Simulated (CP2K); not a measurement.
# 2-fluoropyridine: F 1s absorption

The F K edge of one free molecule of 2-fluoropyridine (C₅H₄FN), computed by linear-response time-dependent DFT in CP2K (PBE with 45 % exact exchange, aug-cc-pVDZ basis) at a relaxed geometry; the core level is corrected by the GW2X method. Each line is drawn as a Gaussian of 0.6 eV full width. The dashed line marks the ionisation threshold.

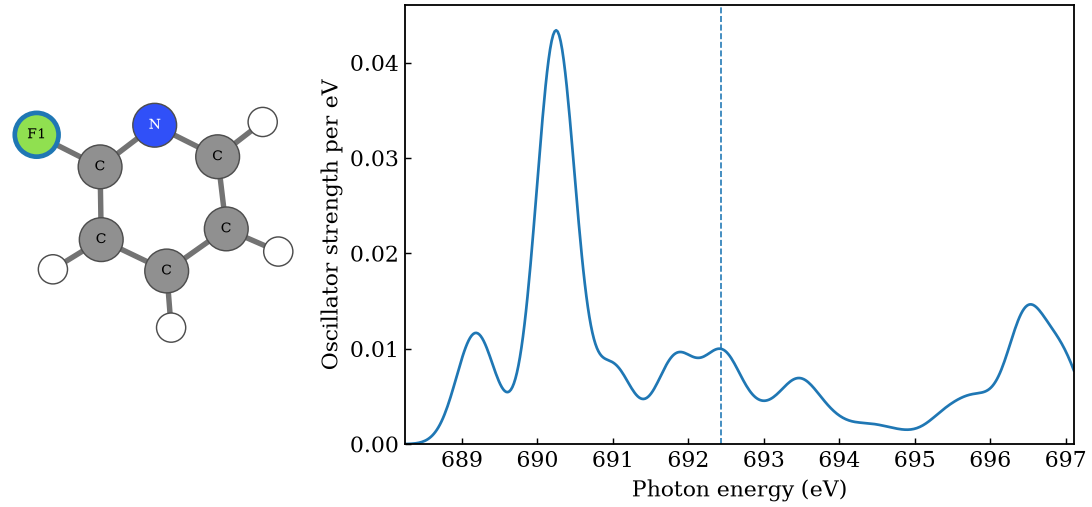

The first maximum, a weak one, lies at 689.2 eV, 3.3 eV below the threshold at 692.4 eV. Measured lines are widened by vibrations, which aren't included, and lines and thresholds may lie up to about 3 eV away. Lines above the threshold stand for a continuum and depend on the basis set.

The run (CP2K, core-level spectrum, PBEh(45%), all-electron, C5H4FN, 11 atoms, basis aug-cc-pVDZ) took 22 s on 2 threads of Arm Neoverse V2, shared host.
